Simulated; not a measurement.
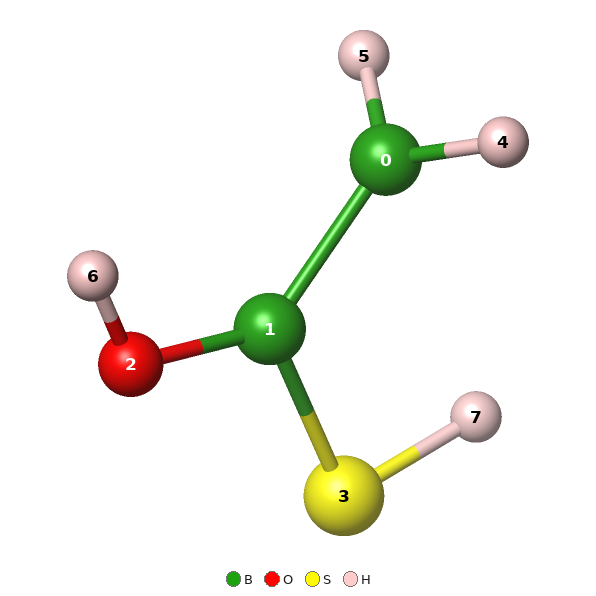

The structure as it stands in the input. Atoms are numbered from 0, in the order of the input.

Input file:

```yaml
crystal:
  periodic: [false, false, false]
  atoms:
    - {symbol: B, position_ang: [0.152227, 1.097220, 0.044777]}
    - {symbol: B, position_ang: [0.152805, -0.575111, 0.058374]}
    - {symbol: O, position_ang: [1.086670, -1.474026, 0.467137]}
    - {symbol: S, position_ang: [-1.381985, -1.317300, -0.594777]}
    - {symbol: H, position_ang: [0.503998, 1.717867, -0.918365]}
    - {symbol: H, position_ang: [-0.296878, 1.732675, 0.956486]}
    - {symbol: H, position_ang: [1.888215, -1.073897, 0.808709]}
    - {symbol: H, position_ang: [-2.012954, -0.164429, -0.878241]}
basis:
  gaussian: {orbitals: def2-SVP}
hamiltonian: {xc: {name: PBE}, dispersion: d4}
md: {timestep: 1 fs, n_steps: 30, ensemble: nve, temperature: 700, initial_velocities: maxwell_boltzmann, seed: 797}
```

Command:

```sh
dft run in.yaml --threads 2 --pin off --events-out ev --progress --plain --max-ram 4352MiB
```

What the program printed (its end):

```
mean field -14285.42482180 eV, -524.9796791925 hartree, gradient 1.1e-5 eV, S^2 0.000000; 1 other end points of the search recorded, 0 dependent functions left out
the calculation of the forces begins
reference -14285.42485330 eV, -524.9796803502 hartree; 19, 19 occupied and 61, 61 virtual orbitals, 888 factors
md step    30: t =    30.00 fs  T =   294.5 K  F+E_penalty+E_count = -14285.56822034 eV  E_kin = 0.228368 eV  conserved = -14285.33985188 eV  (27 SCF iters, 3 dispersion substeps)
Total energy: -14285.56825184 eV, -524.9849501492 hartree
Atom 0 at     0.154842     1.216894     0.076319 Å, force     0.669533    -1.165910    -2.047936 eV/Å
Atom 1 at     0.117677    -0.556600     0.091188 Å, force     0.723767     0.422697     0.391647 eV/Å
Atom 2 at     1.038944    -1.516245     0.441266 Å, force     0.986366     0.446555     0.223819 eV/Å
Atom 3 at    -1.359170    -1.351164    -0.598110 Å, force    -0.338764     0.464859    -0.012597 eV/Å
Atom 4 at     0.446540     1.714073    -1.085309 Å, force    -0.285463    -0.472640     1.145240 eV/Å
Atom 5 at    -0.088615     2.048478     0.883329 Å, force    -0.263175     0.317755     0.740531 eV/Å
Atom 6 at     1.934572    -1.198219     0.711511 Å, force    -0.739101    -0.050421    -0.102588 eV/Å
Atom 7 at    -1.829576    -0.086895    -0.714486 Å, force    -0.753164     0.037104    -0.338116 eV/Å
Dipole moment:     0.287595     0.236242     0.123143 e Å
```

The run converged.

The calculation behind this (8 atoms in its input) took 29 s (wall time) on 2 threads of Arm Neoverse V2. The host was shared, so the time is rough. The program was a development build.
